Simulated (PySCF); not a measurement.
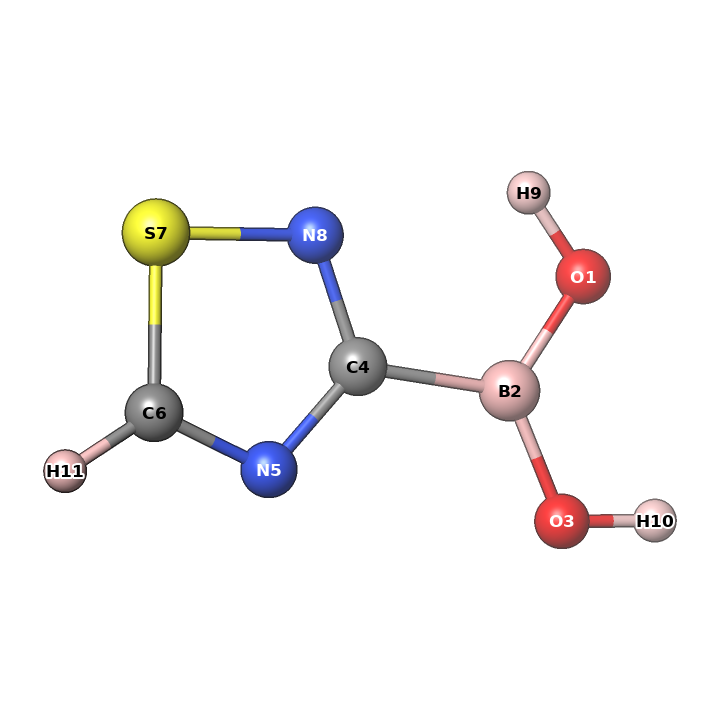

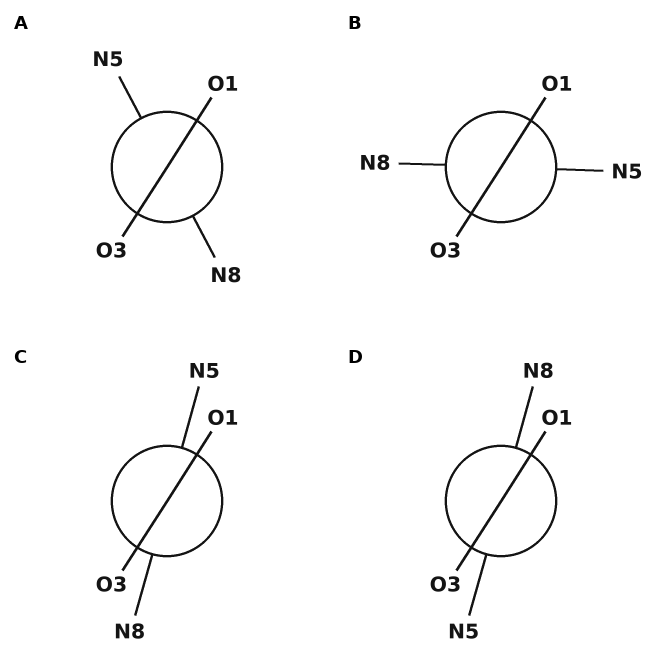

Distant atoms are faded towards the background colour. Bonds that would overlap in a projection are set slightly apart. The geometry was computed by an optimisation with PBE0-D3(BJ)/def2-SVP. No frequency run is at hand to confirm it as a minimum.

### Which Newman projection shows the view along B2–C4, with B2 in front?

D. The torsion angle O1–B2–C4–N5 is 179°, antiperiplanar (anti).

Cost: the PBE0-D3(BJ)/def2-SVP geometry optimisation behind this (11 atoms in its input) took 60 s (wall time) on one thread (processor not recorded).
